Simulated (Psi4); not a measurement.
**B3LYP/6-31G(d) (spherical functions) run of C2H4AlCl (SMILES C=[CH][AlH][Cl])**

Aim: the vertical singlet–triplet gap of C2H4AlCl at B3LYP/6-31G* (spherical functions), from 2 runs. 

Program for the calculation: Psi4 1.11.

**1. The structure to begin with**

The species is C2H4AlCl (8 atoms), meant as a singlet with charge 0. As SMILES, `C=[CH][AlH][Cl]`. Geometry: relaxed at PBE0-D4/def2-TZVP. This is one conformer, not always the lowest.

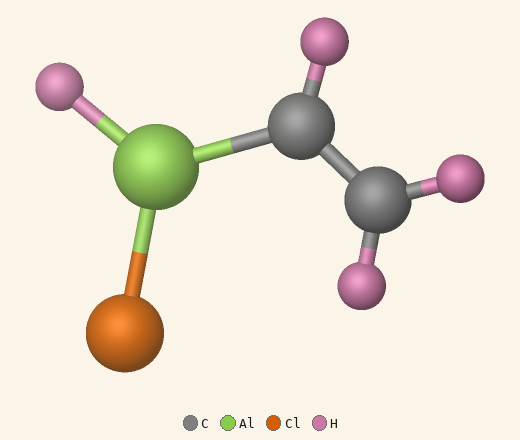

Viewed from a chosen angle; carbon grey, aluminium green, chlorine orange, hydrogen pink.

**2. The energy at B3LYP/6-31G(d) (spherical functions)**

Contents of input.json:

```json
{
 "schema_name": "qcschema_input",
 "schema_version": 1,
 "molecule": {
  "schema_name": "qcschema_molecule",
  "schema_version": 2,
  "symbols": ["C", "C", "Al", "Cl", "H", "H", "H", "H"],
  "geometry": [-0.68124627, 2.46382492, -0.58694893, 0.86095922, 0.90498984, 0.66197106, 0.52836742, -2.71610336, 0.40194475, -2.38899177, -4.0744385, -1.93300085, -2.18490135, 1.75801221, -1.79712954, -0.52307619, 4.51077626, -0.46600646, 2.31831601, 1.76878365, 1.83454612, 2.24461669, -4.72393737, 1.77936612],
  "molecular_charge": 0,
  "molecular_multiplicity": 1,
  "fix_symmetry": "c1"
 },
 "driver": "energy",
 "model": {
  "method": "b3lyp",
  "basis": "6-31G*"
 },
 "keywords": {
  "puream": true,
  "e_convergence": 1e-09,
  "d_convergence": 1e-08,
  "scf_type": "pk",
  "dft_radial_points": 99,
  "dft_spherical_points": 590,
  "scf_properties": ["WIBERG_LOWDIN_INDICES", "MULLIKEN_CHARGES", "QUADRUPOLE"]
 }
}
```

Command:

```
psi4 --qcschema input.json -n 1 --memory 2200MB
```

stdout:

```text
[...]
  Running in c1 symmetry.
[...]
  Nuclear repulsion =  172.957670528189368
[...]
  Multiplicity = 1
[...]
  Nalpha       = 23
  Nbeta        = 23
[...]
    Number of basis functions: 72
[...]
   @RKS iter   1:  -781.03166955324446   -3.81061e-01   9.11317e-03 ADIIS/DIIS
[...]
   @RKS iter  12:  -781.28522499930762   -1.93268e-12   1.21832e-09 DIIS
[...]
    Orbital Energies [Eh]
    ---------------------
    Doubly Occupied:
       1A   -101.503977     2A    -56.060177     3A    -10.199802
       4A    -10.175477     5A     -9.438343     6A     -7.197281
       7A     -7.194003     8A     -7.193050     9A     -4.156597
      10A     -2.713301    11A     -2.708397    12A     -2.704829
      13A     -0.804659    14A     -0.764422    15A     -0.574840
      16A     -0.471930    17A     -0.428298    18A     -0.400061
      19A     -0.345527    20A     -0.329142    21A     -0.324511
      22A     -0.293206    23A     -0.287307
[...]
  @RKS Final Energy:  -781.28522499930762
   => Energetics <=
    Nuclear Repulsion Energy =            172.9576705281893680
    One-Electron Energy =               -1421.8352008341671535
    Two-Electron Energy =                 515.4201674243091702
    DFT Exchange-Correlation Energy =     -47.8278621176389507
    Empirical Dispersion Energy =           0.0000000000000000
    VV10 Nonlocal Energy =                  0.0000000000000000
    Total Energy =                       -781.2852249993076157
[...]
 Multipole Moments:
 ------------------------------------------------------------------------------------
     Multipole            Electronic (a.u.)      Nuclear  (a.u.)        Total (a.u.)
 ------------------------------------------------------------------------------------
 L = 1.  Multiply by 2.5417464519 to convert [e a0] to [Debye]
 Dipole X            :         -2.1479533            2.5500808            0.4021275
 Dipole Y            :         -6.2125706            6.8795713            0.6670007
 Dipole Z            :         -1.6998500            2.0203277            0.3204777
 Magnitude           :                                                    0.8422009
 L = 2.  Multiply by 1.3450342976 to convert [e a0^2] to [Debye ang]
 Quadrupole XX       :       -131.3275964          102.8496314          -28.4779651
 Quadrupole XY       :        -75.1612307           74.8141843           -0.3470464
[...]
  Mulliken Charges: (a.u.)
   Center  Symbol    Alpha    Beta     Spin     Total
       1     C     3.14444  3.14444  0.00000 -0.28889
       2     C     3.13205  3.13205  0.00000 -0.26410
       3    AL     6.26929  6.26929  0.00000  0.46143
       4    CL     8.64268  8.64268  0.00000 -0.28536
       5     H     0.41711  0.41711  0.00000  0.16578
       6     H     0.42541  0.42541  0.00000  0.14917
       7     H     0.42818  0.42818  0.00000  0.14363
       8     H     0.54083  0.54083  0.00000 -0.08167
   Total alpha = 23.00000, Total beta = 23.00000, Total charge = -0.00000
[...]
```

The result, in JSON:

```text
{
 "driver": "energy",
 "model": {
  "method": "b3lyp",
  "basis": "6-31G*"
 },
 "success": true,
 "return_result": -781.2852249993076,
 "properties": {
  "calcinfo_nbasis": 72,
  "calcinfo_nmo": 72,
  "calcinfo_nalpha": 23,
  "calcinfo_nbeta": 23,
  "calcinfo_natom": 8,
  "nuclear_repulsion_energy": 172.95767052818937,
  "return_energy": -781.2852249993076,
  "scf_one_electron_energy": -1421.8352008341672,
  "scf_two_electron_energy": 515.4201674243092,
  "scf_xc_energy": -47.82786211763895,
  "scf_dipole_moment": [0.4021274760416178, 0.6670006711427385, 0.3204777229388427],
  "scf_total_energy": -781.2852249993076,
  "scf_iterations": 12
 }
}
```

It took 13 s on 1 thread of AMD EPYC 7R43 (Zen 3), shared host; peak memory 1 GiB.

**3. The triplet: energy and forces at UB3LYP/6-31G(d) (spherical functions)**

Contents of input.inp:

```
memory 2.2 GB

molecule {
  0 3
  C     -0.360500     1.303800    -0.310600
  C      0.455600     0.478900     0.350300
  Al     0.279600    -1.437300     0.212700
  Cl    -1.264200    -2.156100    -1.022900
  H     -1.156200     0.930300    -0.951000
  H     -0.276800     2.387000    -0.246600
  H      1.226800     0.936000     0.970800
  H      1.187800    -2.499800     0.941600
  symmetry c1
}

set basis 6-31G*
set reference uks
set puream true
set e_convergence 1e-09
set d_convergence 1e-08
set scf_type pk
set dft_radial_points 99
set dft_spherical_points 590
set maxiter 100

e_tot, wfn = gradient('b3lyp', return_wfn=True)
oeprop(wfn, 'WIBERG_LOWDIN_INDICES', 'QUADRUPOLE', 'DIPOLE')
```

Command:

```
psi4 -n 1 input.inp input.out
```

input.out:

```text
[...]
  Running in c1 symmetry.
[...]
  Nuclear repulsion =  172.957670444223368
[...]
  Multiplicity = 3
[...]
  Nalpha       = 24
  Nbeta        = 22
[...]
    Number of basis functions: 72
[...]
   @UKS iter   1:  -780.51007336825319    1.40535e-01   1.25376e-02 ADIIS/DIIS
[...]
   @UKS iter  16:  -781.13779310659697   -3.75167e-12   5.33554e-09 DIIS
[...]
   @S^2 Observed:                2.004938242E+00
[...]
  @UKS Final Energy:  -781.13779310659697
   => Energetics <=
    Nuclear Repulsion Energy =            172.9576704442233677
    One-Electron Energy =               -1421.5704356831965924
    Two-Electron Energy =                 515.3270119698451026
    DFT Exchange-Correlation Energy =     -47.8520398374688440
    Empirical Dispersion Energy =           0.0000000000000000
    VV10 Nonlocal Energy =                  0.0000000000000000
    Total Energy =                       -781.1377931065969733
[...]
  -Total Gradient:
     Atom            X                  Y                   Z
    ------   -----------------  -----------------  -----------------
       1        0.101081303558    -0.114502594594     0.081829134218
       2       -0.094397288629     0.111199819600    -0.076387997825
       3       -0.013968187485     0.003894716935    -0.011234334870
       4        0.007297615126     0.001067840501     0.005860111861
       5        0.000262073117    -0.001981886359     0.000189106424
       6        0.001869530685    -0.001000939842     0.001536197688
       7       -0.001484137300     0.001714378529    -0.001238291749
       8       -0.000657355629    -0.000391985868    -0.000551260696
[...]
 Multipole Moments:
 ------------------------------------------------------------------------------------
     Multipole            Electronic (a.u.)      Nuclear  (a.u.)        Total (a.u.)
 ------------------------------------------------------------------------------------
 L = 1.  Multiply by 2.5417464519 to convert [e a0] to [Debye]
 Dipole X            :         -2.1473767            2.5500808            0.4027041
 Dipole Y            :         -5.6884648            6.8795713            1.1911065
 Dipole Z            :         -1.7007967            2.0203277            0.3195310
 Magnitude           :                                                    1.2973070
 L = 2.  Multiply by 1.3450342976 to convert [e a0^2] to [Debye ang]
 Quadrupole XX       :       -131.9086529          102.8496315          -29.0590215
 Quadrupole XY       :        -74.1145732           74.8141843            0.6996110
[...]
```

It took 32 s on 1 thread of AMD EPYC 7R43 (Zen 3), shared host; peak memory 1 GiB.

**4. Outcome**

At B3LYP/6-31G* (spherical functions):

```
                                        quantity          value
                           singlet: total energy  -781.28522 Eh
                          singlet: dipole moment         2.14 D
                            singlet: HOMO energy       -7.82 eV
                            singlet: LUMO energy       -1.72 eV
                          singlet: HOMO–LUMO gap        6.09 eV
                           triplet: total energy  -781.13779 Eh
                          triplet: dipole moment         3.30 D
     triplet: HOMO energy (highest over α and β)       -4.06 eV
                                   triplet: ⟨S²⟩          2.005
               triplet: largest force on an atom     8.910 eV/Å
vertical energy of the triplet above the singlet       4.012 eV
```

At this shape the triplet lies 4.01 eV (93 kcal/mol) above the singlet.
